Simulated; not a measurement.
# Ga3F2: a trial structure relaxed, part 3 of 4

Where does Ga3F2 go from the start given, anti-tetradymite type (R-3m, No. 166)?

DFT PBE, scalar-relativistic, plane waves, PAW.

### Step 4. The relaxation

Contents of input.yaml:

```yaml
crystal:
  lattice:
    - [1.5130214221, 0.8735433253, 9.945185781]
    - [-1.5130214221, 0.8735433253, 9.945185781]
    - [0.0, -1.7470866507, 9.945185781]
  atoms:
    - { symbol: Ga, position: [0.0, 0.0, 0.0] }
    - { symbol: Ga, position: [0.2096452333, 0.2096452333, 0.2096452333] }
    - { symbol: Ga, position: [0.7903547667, 0.7903547667, 0.7903547667] }
    - { symbol: F, position: [0.3992877114, 0.3992877114, 0.3992877114] }
    - { symbol: F, position: [0.6007122886, 0.6007122886, 0.6007122886] }
basis:
  ecutwfc: 420
kpoints:
  mp_grid: { grid: [12, 12, 12] }
hamiltonian:
  xc: pbe
scf:
  occupations: { method: gaussian, width: 0.1 }
output:
  forces: true
  stress: true
  eigenvalues: true
relax:
  adjacent_minimum: "off"
  f_tol: 0.01
  max_steps: 80
  cell: { stress_tol: 0.05 }
```

Command:

```bash
$ dft run input.yaml --threads 1 --pin off --max-ram 2560MiB --backend cpu --events-out ev --progress --plain --runs-dir out
```

Output:

```text
Warning: RAYON_NUM_THREADS=1 ignored (pool sized by the plan → 1); use --threads N
basis.fft_grid_basis auto: the FFT boxes are laid along the combinations [[1, 0, -1], [0, 1, -1], [0, 0, 1]] of the cell's own vectors, 3.026, 3.026 and 10.097 Å long. The dense box has 24×24×72 points. Along the cell's own vectors, as sized, it would have 72×72×72, 9.00 times as many. Of the 12 symmetry operations that the crystal satisfies within crystal.symmetry.tolerance (time reversal apart; of a slab, those that keep its plane) the dense box along the cell's own vectors carries 12, and the one as laid loses 8 of those. basis.fft_grid_basis: typed keeps the cell's own vectors: state it where this run's energies or levels are differenced outside the engine with another run's, or held beside a run that keeps those vectors.
Engine: dft, x86_64-unknown-linux-gnu
Pseudopotentials: kind: paw
Pseudopotential: Ga, paw, valence charge 13, recommended cutoff 420 eV (normal), Ga.paw
Pseudopotential: F, paw, valence charge 7, recommended cutoff 420 eV (normal), F.paw
Functional definition: PBE
  parameter kappa = 0.804
  parameter beta = 0.06672455060314922
  exchange = pbe_x(kappa = kappa, mu = beta*pi^2/3)
  correlation = pbe_c(beta = beta)
Crystal: 5 atoms, lattice volume = 78.867 Å³
Basis set: ecut = 420 eV, 1527 PW (Γ), FFT grids on a1−a3, a2−a3, a3, exchange–correlation on 48×48×144 points (8 copies of the dense FFT grid, shifted against one another)
Bands: 32, of which v1, the nominal top of the filled ones, is band 27 counted from 1 (26 counted from 0)
Symmetry: 12 space group operations
Space group: R-3m (ITA 166), of the structure as read, at distance tolerance 4.3e-5 Å
k-points: 189 of 1728
Non-local potential: Ga, projectors of the file, l = 0: 2, l = 1: 2, l = 2: 3, l = 3: 1
Non-local potential: F, projectors of the file, l = 0: 2, l = 1: 2, l = 2: 1
PAW form: soft (Blöchl's): semilocal exchange-correlation on the pseudo side does not see the compensation charge
PAW one-centre angular grid: Ga, 590 points (default); XC on 64 Gauss nodes
PAW one-centre angular grid: F, 110 points (default); XC on 64 Gauss nodes
Initial density: superposition of atomic densities (neutral atoms: chi_scale 0, normalization atom), corrected by the library's trained network
Initial wavefunctions: pseudopotential atomic-orbital guess
Functional: x = pbe(κ = 0.804, μ = 0.2195149727645171), c = pbe(β = 0.06672455060314922)
SCF iter   1: F=—  HF=-12965.629669 eV  |F-HF|=—  |Δ(HF+E_count)|=         —  Δρ=4.91e-3  dr2=3.43e-2  ethr=1.77e-3  ⟨swp⟩=5.5  Hψ=23034  notcnv=0
preconditioner: auto → Kerker (q_TF=auto, 2.553 Å⁻¹)  [metal: Δε(μ)=0.019 eV  Ē_g=15.616 eV  σ=0.100 eV  W_gap=0.11  n_scr=26 (ndim 8)  ℏωp=30.4 eV  f_vac=0.005  D(μ)=1.44/eV (n_scr^D=4)]
SCF iter   2: F=—  HF=-12965.626075 eV  |F-HF|=—  |Δ(HF+E_count)|=   3.59e-3  Δρ=2.50e-3  dr2=1.38e-2  ethr=6.47e-5  ⟨swp⟩=1.0  Hψ=7562  notcnv=0
SCF iter   3: F=—  HF=-12965.624958 eV  |F-HF|=—  |Δ(HF+E_count)|=   1.12e-3  Δρ=1.37e-3  dr2=3.30e-3  ethr=2.61e-5  ⟨swp⟩=1.0  Hψ=5859  notcnv=0
SCF iter   4: F=—  HF=-12965.624407 eV  |F-HF|=—  |Δ(HF+E_count)|=   5.51e-4  Δρ=4.38e-4  dr2=1.51e-4  ethr=6.23e-6  ⟨swp⟩=2.0  Hψ=6663  notcnv=0  defer=3
SCF iter   5: F=—  HF=-12965.624396 eV  |F-HF|=—  |Δ(HF+E_count)|=   1.05e-5  Δρ=1.40e-4  dr2=2.79e-5  ethr=2.85e-7  ⟨swp⟩=2.2  Hψ=10768  notcnv=0  defer=3
SCF iter   6: F=—  HF=-12965.624385 eV  |F-HF|=—  |Δ(HF+E_count)|=   1.14e-5  Δρ=7.57e-5  dr2=1.23e-5  ethr=5.26e-8  ⟨swp⟩=2.0  Hψ=10097  notcnv=0  defer=3
SCF iter   7: F=—  HF=-12965.624384 eV  |F-HF|=—  |Δ(HF+E_count)|=   1.16e-6  Δρ=2.46e-5  dr2=1.97e-6  ethr=2.32e-8  ⟨swp⟩=2.5  Hψ=10502  notcnv=0  defer=3
SCF iter   8: F=—  HF=-12965.624384 eV  |F-HF|=—  |Δ(HF+E_count)|=   7.80e-8  Δρ=8.99e-6  dr2=1.89e-7  ethr=3.72e-9  ⟨swp⟩=1.9  Hψ=6421  notcnv=0  defer=3
SCF iter   9: F=-12965.624384 eV  HF=-12965.624384 eV  |F-HF|=2.55e-8  |Δ(HF+E_count)|=   4.83e-9  Δρ=4.20e-6  dr2=2.17e-8  ethr=1.89e-10  ⟨swp⟩=6.6  Hψ=24398  notcnv=0
SCF 1 converged in 9 iterations: F = -12965.624384 eV  dr2 = 2.17e-8
relax step   1: F+E_penalty+E_count = -12965.62438364 eV  Δ(F+E_penalty+E_count) = +0.000e0 eV  max|allowed force component| = 2.034e-1 eV/Å  Δτ_max = 0.0000 Å  P = +0.207 GPa  Ω = 78.867 Å³  (9 SCF iters, dr2 threshold 1.00e-7 eV, accepted)
Crystal: 5 atoms, lattice volume = 80.491 Å³
Basis set: ecut = 420 eV, 1557 PW (Γ), FFT grids on a1−a3, a2−a3, a3, exchange–correlation on 48×48×144 points (8 copies of the dense FFT grid, shifted against one another)
Initial density: handed on by an earlier stage of this run
Initial wavefunctions: those handed on with the density
iter 1 solved again at ethr=1.35e-3 eV; its pass at ethr=3.10e-3 eV (dr2=7.13e-1 eV) is discarded
SCF iter   1: F=—  HF=-12965.752308 eV  |F-HF|=—  |Δ(HF+E_count)|=         —  Δρ=1.36e-2  dr2=7.14e-1  ethr=1.35e-3  ⟨swp⟩=1.0  Hψ=32517  notcnv=0
preconditioner: auto → Kerker (q_TF=auto, 2.545 Å⁻¹)  [metal: Δε(μ)=0.017 eV  Ē_g=15.674 eV  σ=0.100 eV  W_gap=0.09  n_scr=26 (ndim 8)  ℏωp=30.1 eV  f_vac=0.003  D(μ)=0.86/eV (n_scr^D=4)]
SCF iter   2: F=—  HF=-12965.692655 eV  |F-HF|=—  |Δ(HF+E_count)|=   5.97e-2  Δρ=7.35e-3  dr2=3.42e-1  ethr=1.35e-3  ⟨swp⟩=2.1  Hψ=7099  notcnv=0  defer=1
SCF iter   3: F=—  HF=-12965.653935 eV  |F-HF|=—  |Δ(HF+E_count)|=   3.87e-2  Δρ=6.16e-3  dr2=7.74e-2  ethr=6.45e-4  ⟨swp⟩=2.2  Hψ=7517  notcnv=0  defer=14
SCF iter   4: F=—  HF=-12965.645593 eV  |F-HF|=—  |Δ(HF+E_count)|=   8.34e-3  Δρ=2.35e-3  dr2=1.07e-2  ethr=1.46e-4  ⟨swp⟩=2.0  Hψ=7974  notcnv=0  defer=64
SCF iter   5: F=—  HF=-12965.643729 eV  |F-HF|=—  |Δ(HF+E_count)|=   1.86e-3  Δρ=5.59e-4  dr2=5.91e-4  ethr=2.02e-5  ⟨swp⟩=2.0  Hψ=9413  notcnv=0  defer=69
SCF iter   6: F=—  HF=-12965.643823 eV  |F-HF|=—  |Δ(HF+E_count)|=   9.42e-5  Δρ=4.18e-4  dr2=1.28e-4  ethr=1.11e-6  ⟨swp⟩=2.0  Hψ=10402  notcnv=0  defer=69
SCF iter   7: F=—  HF=-12965.643711 eV  |F-HF|=—  |Δ(HF+E_count)|=   1.11e-4  Δρ=1.54e-4  dr2=3.98e-5  ethr=2.42e-7  ⟨swp⟩=2.0  Hψ=10186  notcnv=0  defer=65
SCF iter   8: F=—  HF=-12965.643707 eV  |F-HF|=—  |Δ(HF+E_count)|=   4.47e-6  Δρ=5.44e-5  dr2=5.78e-6  ethr=7.51e-8  ⟨swp⟩=2.0  Hψ=10375  notcnv=0  defer=65
SCF iter   9: F=-12965.643707 eV  HF=-12965.643707 eV  |F-HF|=7.92e-8  |Δ(HF+E_count)|=   5.16e-7  Δρ=1.45e-5  dr2=2.83e-7  ethr=9.43e-10  ⟨swp⟩=6.1  Hψ=27389  notcnv=0
the search or the solves at the SCF's close seem to have found levels that the self-consistency loop had missed (the run counts 1). By its estimate they hold under 1e-12 electrons; where the run keeps them, the occupations were computed again with them
SCF 2 converged in 9 iterations: F = -12965.643707 eV  dr2 = 2.83e-7
relax step   2: F+E_penalty+E_count = -12965.64370729 eV  Δ(F+E_penalty+E_count) = -1.932e-2 eV  max|allowed force component| = 2.344e-1 eV/Å  Δτ_max = 0.0726 Å  P = -0.427 GPa  Ω = 80.491 Å³  energy of the carried Pulay correction = -3.490e-3 eV  (9 SCF iters, dr2 threshold 5.00e-7 eV, accepted)
Crystal: 5 atoms, lattice volume = 83.964 Å³
Basis set: ecut = 420 eV, 1589 PW (Γ), FFT grids on a1−a3, a2−a3, a3, exchange–correlation on 48×48×144 points (8 copies of the dense FFT grid, shifted against one another)
SCF iter   1: F=—  HF=-12966.783531 eV  |F-HF|=—  |Δ(HF+E_count)|=         —  Δρ=3.20e-2  dr2=1.05e1  ethr=3.10e-3  ⟨swp⟩=6.8  Hψ=24597  notcnv=0
preconditioner: auto → Kerker (q_TF=auto, 2.527 Å⁻¹)  [metal: Δε(μ)=0.059 eV  Ē_g=15.632 eV  σ=0.100 eV  W_gap=0.32  n_scr=20 (ndim 8)  ℏωp=29.5 eV  f_vac=0.005  D(μ)=0.75/eV (n_scr^D=4)]
SCF iter   2: F=—  HF=-12966.236971 eV  |F-HF|=—  |Δ(HF+E_count)|=   5.47e-1  Δρ=1.92e-2  dr2=5.15e0  ethr=3.10e-3  ⟨swp⟩=2.0  Hψ=8244  notcnv=0  defer=134
SCF iter   3: F=—  HF=-12965.715950 eV  |F-HF|=—  |Δ(HF+E_count)|=   5.21e-1  Δρ=1.21e-2  dr2=5.75e-1  ethr=3.10e-3  ⟨swp⟩=4.1  Hψ=13553  notcnv=0  defer=147
SCF iter   4: F=—  HF=-12965.648813 eV  |F-HF|=—  |Δ(HF+E_count)|=   6.71e-2  Δρ=5.58e-3  dr2=5.02e-2  ethr=1.09e-3  ⟨swp⟩=3.3  Hψ=11955  notcnv=0  defer=150
SCF iter   5: F=—  HF=-12965.642280 eV  |F-HF|=—  |Δ(HF+E_count)|=   6.53e-3  Δρ=2.30e-3  dr2=1.15e-2  ethr=9.47e-5  ⟨swp⟩=2.1  Hψ=9370  notcnv=0  defer=142
SCF iter   6: F=—  HF=-12965.642617 eV  |F-HF|=—  |Δ(HF+E_count)|=   3.38e-4  Δρ=1.54e-3  dr2=7.51e-3  ethr=2.16e-5  ⟨swp⟩=2.2  Hψ=10018  notcnv=0  defer=142
SCF iter   7: F=—  HF=-12965.642101 eV  |F-HF|=—  |Δ(HF+E_count)|=   5.17e-4  Δρ=6.94e-4  dr2=2.47e-3  ethr=1.42e-5  ⟨swp⟩=2.0  Hψ=9658  notcnv=0  defer=140
SCF iter   8: F=—  HF=-12965.641859 eV  |F-HF|=—  |Δ(HF+E_count)|=   2.42e-4  Δρ=3.02e-4  dr2=2.41e-4  ethr=4.66e-6  ⟨swp⟩=2.0  Hψ=9347  notcnv=0  defer=136
SCF iter   9: F=—  HF=-12965.641909 eV  |F-HF|=—  |Δ(HF+E_count)|=   5.02e-5  Δρ=1.60e-4  dr2=4.76e-5  ethr=4.55e-7  ⟨swp⟩=2.7  Hψ=12315  notcnv=0  defer=138
SCF iter  10: F=—  HF=-12965.641912 eV  |F-HF|=—  |Δ(HF+E_count)|=   3.12e-6  Δρ=9.31e-5  dr2=9.90e-5  ethr=8.98e-8  ⟨swp⟩=2.2  Hψ=10258  notcnv=0  defer=138
SCF iter  11: F=—  HF=-12965.641907 eV  |F-HF|=—  |Δ(HF+E_count)|=   4.98e-6  Δρ=4.27e-5  dr2=1.77e-5  ethr=8.98e-8  ⟨swp⟩=1.0  Hψ=5911  notcnv=0  defer=138
SCF iter  12: F=—  HF=-12965.641906 eV  |F-HF|=—  |Δ(HF+E_count)|=   9.14e-7  Δρ=1.26e-5  dr2=6.76e-7  ethr=3.34e-8  ⟨swp⟩=1.2  Hψ=5948  notcnv=0  defer=138
SCF iter  13: F=-12965.641906 eV  HF=-12965.641906 eV  |F-HF|=2.46e-8  |Δ(HF+E_count)|=   1.63e-8  Δρ=4.84e-6  dr2=1.78e-8  ethr=9.43e-10  ⟨swp⟩=8.6  Hψ=27113  notcnv=0
SCF 3 converged in 13 iterations: F = -12965.641906 eV  dr2 = 1.78e-8
relax step   3: F+E_penalty+E_count = -12965.64190610 eV  Δ(F+E_penalty+E_count) = +1.801e-3 eV  max|allowed force component| = 1.805e-1 eV/Å  Δτ_max = 0.1058 Å  P = -0.714 GPa  Ω = 83.964 Å³  energy of the carried Pulay correction = -1.072e-2 eV  (13 SCF iters, dr2 threshold 5.00e-7 eV, accepted)
[... from here on, the SCF cycles and remarks between the steps are left out ...]
relax step   4: F+E_penalty+E_count = -12965.67254666 eV  Δ(F+E_penalty+E_count) = -3.064e-2 eV  max|allowed force component| = 7.784e-2 eV/Å  Δτ_max = 0.0835 Å  P = -1.215 GPa  Ω = 82.998 Å³  energy of the carried Pulay correction = -8.739e-3 eV  (9 SCF iters, dr2 threshold 5.00e-7 eV, accepted)
relax step   5: F+E_penalty+E_count = -12965.67651171 eV  Δ(F+E_penalty+E_count) = -3.965e-3 eV  max|allowed force component| = 1.680e-1 eV/Å  Δτ_max = 0.0693 Å  P = +0.028 GPa  Ω = 80.205 Å³  energy of the carried Pulay correction = -2.881e-3 eV  (10 SCF iters, dr2 threshold 5.00e-7 eV, rejected (line search))
relax step   6: F+E_penalty+E_count = -12965.68785242 eV  Δ(F+E_penalty+E_count) = -1.531e-2 eV  max|allowed force component| = 1.014e-1 eV/Å  Δτ_max = 0.0244 Å  P = +0.732 GPa  Ω = 79.676 Å³  energy of the carried Pulay correction = -1.749e-3 eV  (13 SCF iters, accepted)
relax step   7: F+E_penalty+E_count = -12965.68741685 eV  Δ(F+E_penalty+E_count) = +4.356e-4 eV  max|allowed force component| = 7.303e-2 eV/Å  Δτ_max = 0.0170 Å  P = -0.268 GPa  Ω = 80.698 Å³  energy of the carried Pulay correction = -3.929e-3 eV  (8 SCF iters, dr2 threshold 5.00e-7 eV, accepted)
relax step   8: F+E_penalty+E_count = -12965.68856906 eV  Δ(F+E_penalty+E_count) = -1.152e-3 eV  max|allowed force component| = 1.946e-3 eV/Å  Δτ_max = 0.0103 Å  P = -0.001 GPa  Ω = 80.563 Å³  energy of the carried Pulay correction = -3.644e-3 eV  (7 SCF iters, dr2 threshold 5.00e-7 eV, accepted)
relax step   9: F+E_penalty+E_count = -12965.69570722 eV  Δ(F+E_penalty+E_count) = -7.138e-3 eV  max|allowed force component| = 3.086e-3 eV/Å  Δτ_max = 0.0000 Å  P = +0.135 GPa  Ω = 80.563 Å³  stress off target by 3.81e-1 GPa  SCF on the basis re-selected at this cell (its energy is not comparable with the rows above)  (8 SCF iters)
relax step  10: F+E_penalty+E_count = -12965.69553934 eV  Δ(F+E_penalty+E_count) = +1.679e-4 eV  max|allowed force component| = 5.402e-4 eV/Å  Δτ_max = 0.0045 Å  P = +0.028 GPa  Ω = 80.822 Å³  energy of the carried Pulay correction = -5.416e-4 eV  (8 SCF iters, dr2 threshold 3.62e-7 eV, accepted)
relax step  11: F+E_penalty+E_count = -12965.69609409 eV  Δ(F+E_penalty+E_count) = -5.547e-4 eV  max|allowed force component| = 3.381e-4 eV/Å  Δτ_max = 0.0000 Å  P = +0.030 GPa  Ω = 80.822 Å³  stress off target by 5.05e-2 GPa  SCF on the basis re-selected at this cell (its energy is not comparable with the rows above)  (8 SCF iters)
relax step  12: F+E_penalty+E_count = -12965.69595702 eV  Δ(F+E_penalty+E_count) = +1.371e-4 eV  max|allowed force component| = 3.867e-4 eV/Å  Δτ_max = 0.0010 Å  P = +0.005 GPa  Ω = 80.894 Å³  energy of the carried Pulay correction = -1.466e-4 eV  (8 SCF iters, dr2 threshold 6.38e-9 eV, accepted)
iter 1 solved again at ethr=2.04e-8 eV; its pass at ethr=3.10e-3 eV (dr2=1.08e-5 eV) is discarded
SCF iter   1: F=—  HF=-12965.695997 eV  |F-HF|=—  |Δ(HF+E_count)|=         —  Δρ=1.09e-4  dr2=2.08e-7  ethr=2.04e-8  ⟨swp⟩=3.0  Hψ=38231  notcnv=0
preconditioner: auto → Kerker (q_TF=auto, 2.543 Å⁻¹)  [metal: Δε(μ)=0.006 eV  Ē_g=15.688 eV  σ=0.100 eV  W_gap=0.03  n_scr=20 (ndim 8)  ℏωp=30.1 eV  f_vac=0.006  D(μ)=0.86/eV (n_scr^D=4)]
SCF iter   2: F=—  HF=-12965.696075 eV  |F-HF|=—  |Δ(HF+E_count)|=   7.78e-5  Δρ=5.51e-5  dr2=5.55e-8  ethr=3.93e-10  ⟨swp⟩=2.0  Hψ=9034  notcnv=0
SCF iter   3: F=—  HF=-12965.696102 eV  |F-HF|=—  |Δ(HF+E_count)|=   2.77e-5  Δρ=3.85e-6  dr2=6.84e-9  ethr=1.05e-10  ⟨swp⟩=2.0  Hψ=7579  notcnv=0
SCF iter   4: F=—  HF=-12965.696102 eV  |F-HF|=—  |Δ(HF+E_count)|=   1.91e-8  Δρ=6.25e-7  dr2=4.55e-10  ethr=1.29e-11  ⟨swp⟩=2.0  Hψ=10681  notcnv=0
SCF iter   5: F=—  HF=-12965.696102 eV  |F-HF|=—  |Δ(HF+E_count)|=  8.20e-10  Δρ=3.09e-7  dr2=1.00e-10  ethr=1.00e-12  ⟨swp⟩=2.5  Hψ=10578  notcnv=0
SCF iter   6: F=-12965.696102 eV  HF=-12965.696102 eV  |F-HF|=1.82e-11  |Δ(HF+E_count)|=  9.09e-12  Δρ=1.79e-7  dr2=2.34e-11  ethr=1.00e-12  ⟨swp⟩=4.1  Hψ=21490  notcnv=0
SCF 13 converged in 6 iterations: F = -12965.696102 eV  dr2 = 2.34e-11
relax step  13: F+E_penalty+E_count = -12965.69610243 eV  Δ(F+E_penalty+E_count) = -1.454e-4 eV  max|allowed force component| = 3.915e-4 eV/Å  Δτ_max = 0.0000 Å  P = +0.006 GPa  Ω = 80.894 Å³  stress off target by 8.35e-3 GPa  SCF on the basis re-selected at this cell (its energy is not comparable with the rows above)  (6 SCF iters)
basis re-selected at this cell: Δ(F+E_penalty+E_count) = -1.454e-4 eV, ΔP = +0.000 GPa vs the last step (what re-selecting the basis moved, of the pressure what is left beyond the Pulay correction that the steps carried, after the strain that the cell walked since its last selection, with what the two solves' SCF thresholds leave and, on support functions, any second-order correction that the steps lacked; it is no measure of the basis error at this ecutwfc). The dense FFT grid was sized anew with the basis: this SCF ran on 24×24×72 points, the steps before it on 20×20×72, so part of this shift can come from that change (see relax.cell in the input reference). This SCF's stress stands 8.35e-3 GPa from its target on what of the cell is left free (relax.cell.stress_tol is 5.00e-2 GPa) and its largest allowed force component is 3.92e-4 eV/Å (relax.f_tol is 1.00e-2 eV/Å): within both
SCF converged after 6 iterations
Free energy (F): -12965.696102 eV
Harris-Foulkes:  -12965.696102 eV  (|F-HF|=1.82e-11)
Internal energy: -12965.691812 eV  (E = F + TS)
E sigma→0 (E₀):  -12965.693957 eV
Entropy (-TS):   -0.004290 eV (-0.858 meV/atom)
Fermi energy:    7.601337 eV
--- Per-component energies (eV) ---
  E_band       = -233.345395
  E_kinetic    = 752.120984
  E_local      = -6679.218925  (includes V_loc(G=0)·N_el)
  E_nonlocal   = 1412.992115
  E_hartree    = 3001.215232
  E_xc         = -366.328601
  E_vxc        = -376.524497  (∫ρ·V_xc dr)
  E_paw        = -6355.007207  (= ΣΔE_a)
  E_vpaw       = -1345.149082  (= ΣTr[D̂ρ^β])
  E_aug_tail   = 0.003617  (compensation charges beyond the density's cutoff)
  E_ewald      = -4731.469027
  E_smearing   = -0.004290  (= −TS)
  E_closure    = -0.000000  (closes the sum)
  Σ components = -12965.696102   (vs F -12965.696102, Δ=0.00e0)
--- Forces (eV/Å), atoms counted from 1 ---
  atom   1  Ga     0.00000000     0.00000000    -0.00000000
  atom   2  Ga    -0.00000000    -0.00000000     0.00039150
  atom   3  Ga     0.00000000     0.00000000    -0.00039150
  atom   4  F     -0.00000000    -0.00000000     0.00005894
  atom   5  F      0.00000000     0.00000000    -0.00005894
  max |Σ_I F_I| component: 5.78e-19 eV/Å
--- Stress (GPa, compression-positive) ---
        0.004377      -0.000000       0.000000
       -0.000000       0.004377      -0.000000
        0.000000      -0.000000       0.008346
  P = ⅓ Tr σ = 0.0057 GPa (0.057 kbar)
--- Band table (eV; the first three rows and the last of 189) ---
  k-point 0: bands = ["-16.2358", "-16.2279", "-7.5393", "-7.4457", "-7.4424", "-7.4198", "-7.4198", "-7.3896", "-7.3896", "-7.3872", "-7.3872", "-7.3521", "-7.3521", "-7.2765", "-7.2765", "-7.2564", "-7.2564", "-2.0704", "-0.7591", "-0.5557", "3.1330", "3.3347", "3.3347", "3.3378", "3.3378", "3.5503", "8.6059", "9.0792", "13.3229", "16.7790", "18.3571", "18.3571"]
  k-point 1: bands = ["-16.2145", "-16.2071", "-7.5296", "-7.4364", "-7.4338", "-7.4232", "-7.4070", "-7.3918", "-7.3895", "-7.3764", "-7.3743", "-7.3603", "-7.3538", "-7.2832", "-7.2795", "-7.2633", "-7.2576", "-1.9353", "-0.6551", "-0.4411", "2.9674", "3.0504", "3.3071", "3.3116", "3.3561", "3.8588", "8.7530", "9.2766", "13.4104", "16.7428", "16.8040", "17.4990"]
  k-point 2: bands = ["-16.1558", "-16.1497", "-7.5097", "-7.4356", "-7.4268", "-7.4221", "-7.3858", "-7.3826", "-7.3754", "-7.3720", "-7.3588", "-7.3404", "-7.3384", "-7.3014", "-7.2870", "-7.2796", "-7.2610", "-1.5338", "-0.3581", "-0.1092", "2.5043", "2.7828", "3.2326", "3.2402", "3.4534", "4.2563", "9.1607", "9.7952", "13.6159", "14.1133", "14.7798", "15.7969"]
  k-point 188: bands = ["-16.2352", "-16.2285", "-7.5393", "-7.4457", "-7.4424", "-7.4198", "-7.4198", "-7.3897", "-7.3897", "-7.3871", "-7.3871", "-7.3521", "-7.3521", "-7.2765", "-7.2765", "-7.2564", "-7.2564", "-1.8961", "-1.4361", "0.2346", "2.1151", "3.3345", "3.3345", "3.3383", "3.3383", "4.6047", "7.3654", "10.6823", "12.1739", "18.2749", "18.2749", "18.6720"]
--- Relaxed structure (10 steps of the walk, 9 accepted, 3 SCFs on fresh bases) ---
  F+E_penalty+E_count = -12965.69610243 eV   max|allowed force component| = 3.915e-4 eV/Å   (the final SCF, on the basis selected at the relaxed cell)
  cell:  # Å, volume = 80.8936 Å³
    - [1.4962983560592362, 0.863888258641313, 10.430073070915515]
    - [-1.4962983560592362, 0.863888258641313, 10.430073070915515]
    - [-7.827097533744762e-34, -1.7277765173350665, 10.430073070911174]
  atoms:
    - { symbol: Ga, position: [-3.2559979871581704e-19, -3.255997987158169e-19, -3.255997987173347e-19] }
    - { symbol: Ga, position: [0.21189841844651222, 0.21189841844651222, 0.21189841844651222] }
    - { symbol: Ga, position: [0.7881015815534875, 0.7881015815534875, 0.7881015815534874] }
    - { symbol: F, position: [0.4039381484543411, 0.4039381484543411, 0.40393814845434106] }
    - { symbol: F, position: [0.5960618515456588, 0.5960618515456588, 0.5960618515456588] }
```

Wall time 3.2 min (1 thread of Intel Xeon 6975P-C (Granite Rapids), shared host); peak memory 0.64 GiB.

Relaxation path:

| step | energy from step 1 (eV/cell) | largest force component (eV/Å) | pressure (GPa) | volume (Å³) |
| --- | --- | --- | --- | --- |
| 1 | 0.0000 | 0.2034 | 0.21 | 78.87 |
| 2 | -0.0193 | 0.2344 | -0.43 | 80.49 |
| 3 | -0.0175 | 0.1805 | -0.71 | 83.96 |
| 4 | -0.0482 | 0.0778 | -1.21 | 83.00 |
| 5 | -0.0521 | 0.1680 | 0.03 | 80.21 |
| 6 | -0.0635 | 0.1014 | 0.73 | 79.68 |
| 7 | -0.0630 | 0.0730 | -0.27 | 80.70 |
| 8 | -0.0642 | 0.0019 | 0.00 | 80.56 |
| 9 | -0.0713 | 0.0031 | 0.13 | 80.56 |
| 10 | -0.0712 | 0.0005 | 0.03 | 80.82 |
| 11 | -0.0717 | 0.0003 | 0.03 | 80.82 |
| 12 | -0.0716 | 0.0004 | 0.01 | 80.89 |
| 13 | -0.0717 | 0.0004 | 0.01 | 80.89 |

Step 1 is the start. Steps 9, 11, 13 each repeat the geometry before them on a plane-wave basis chosen anew, so the energy can jump there without any move. Step 5 was tried and not accepted. The walk judges its steps with a correction for the finite basis (Pulay term) that this column leaves out, so accepted steps can climb here and lower ones be refused.

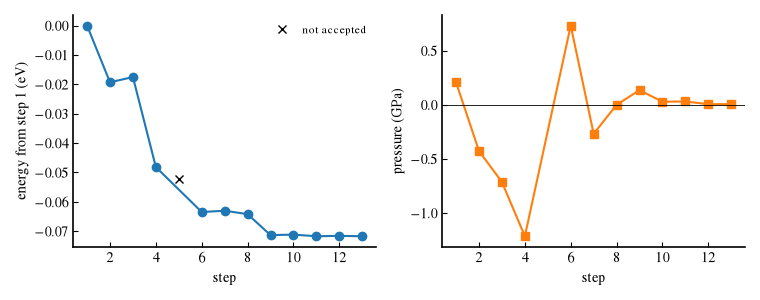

Energy and pressure along the relaxation.

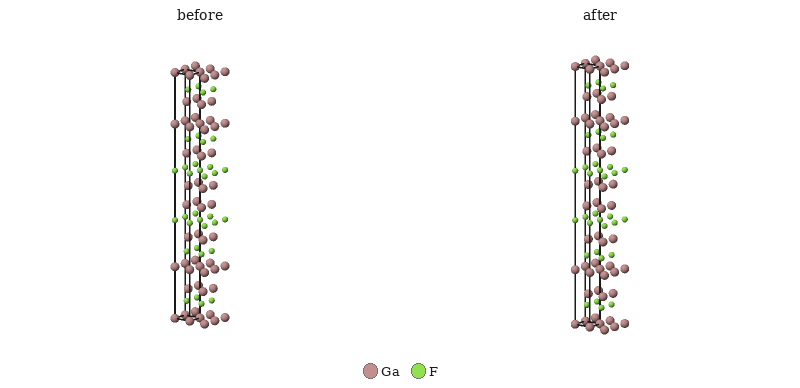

Before and after, at one scale.

Lengths and angles in the start's conventional setting:

|  | before | after | change |
| --- | --- | --- | --- |
| a (Å) | 3.026 | 2.993 | -1.1 % |
| b (Å) | 3.026 | 2.993 | -1.1 % |
| c (Å) | 29.836 | 31.290 | +4.9 % |
| volume (Å³/atom) | 15.77 | 16.18 | +2.6 % |
| shortest distance (Å) | 2.453 | 2.348 | -4.3 % |
| space group (0.01 Å) | R-3m | R-3m | same |

Forces and stress were held to the start's 12 operations: a distortion of lower symmetry was not tested.

(Continued in part 4 of 4.)
